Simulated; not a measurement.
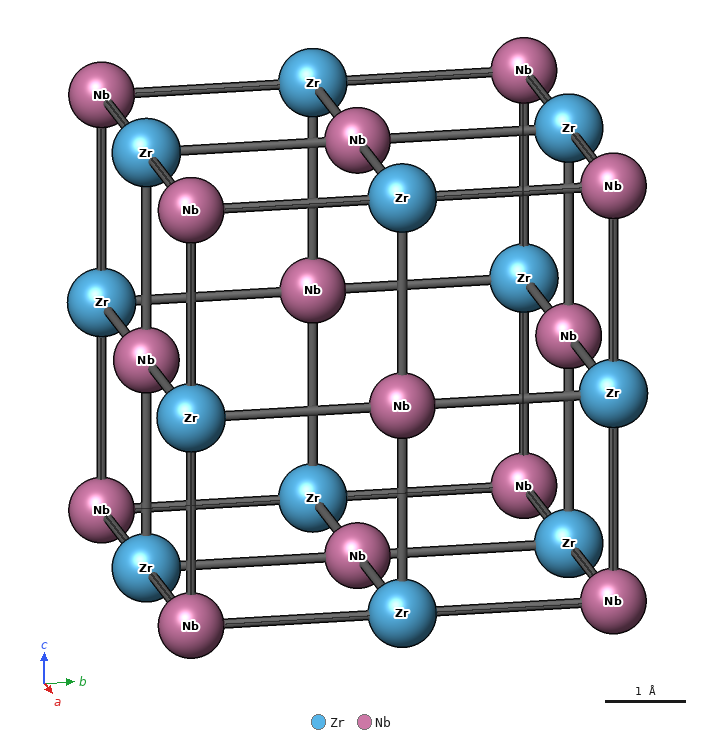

We look at a ball-and-stick model of the crystal slightly off an axis. The conventional unit cell is drawn as a box. Cell: a = 5.45 Å, b = 5.45 Å, c = 5.45 Å, α = 90.00°, β = 90.00°, γ = 90.00°.

The model was built from a random cell made by a generator, so it need not be a real form of the compound. Earlier steps of the study, as a rule a relaxation of our own, may have changed the cell and positions, so they can lie some per cent off the listed ones. A calculation with the program used it as input.

Question: What can be read from this drawing?

Answer: The material is Zr₃Nb₄. The lattice is primitive cubic and the space group Pm-3m (No. 221). The cell has 7 atoms, namely 3 Zr, 4 Nb. Each Zr has six Nb in an octahedral arrangement at about 2.7 Å. Nb takes two kinds of site: 3c with four Zr in a square planar arrangement at about 2.7 Å; 1a with six Zr in an octahedral arrangement at about 2.7 Å. The bonds build a three-dimensional framework.

Calculation details: DFT PBE, scalar-relativistic, plane waves, PAW; E_cut = 420 eV, an 8×8×8 k-point grid, Gaussian smearing of 0.1 eV, no spin polarisation.

Question: What is the electronic character?

Answer: A metal: bands cross the Fermi level.

Question: Give the Bader charge of each element.

Answer: Zr +0.30 e; Nb -0.50 to -0.13 e.

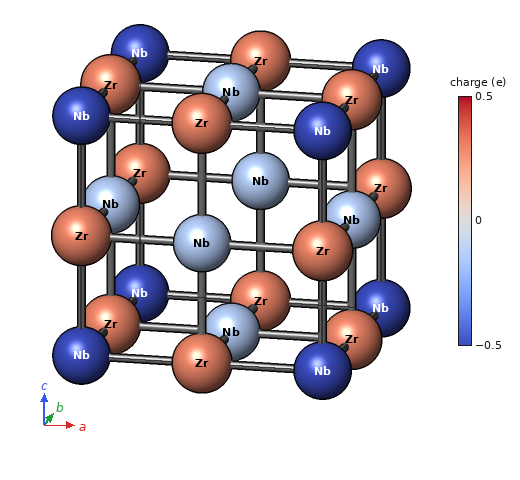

The atoms coloured by those charges. The run's cell of 7 atoms is drawn.

Question: Are forces and stress small enough to call this relaxed?

Answer: Yes. All forces vanish to within 0.01 eV/Å. The pressure is 0.0 GPa, close to zero.

Run time: the PBE single point behind this (7 atoms in its input) took 5 min of wall time on one thread of Intel Xeon at 2.5 GHz (Skylake/Cascade Lake), with a peak memory of 0.77 GiB. The command was `dft run input.yaml --threads 1 --pin off --max-ram 2560MiB --backend cpu --events-out ev --progress --plain --runs-dir out`. The host was shared, and the program was a development build.
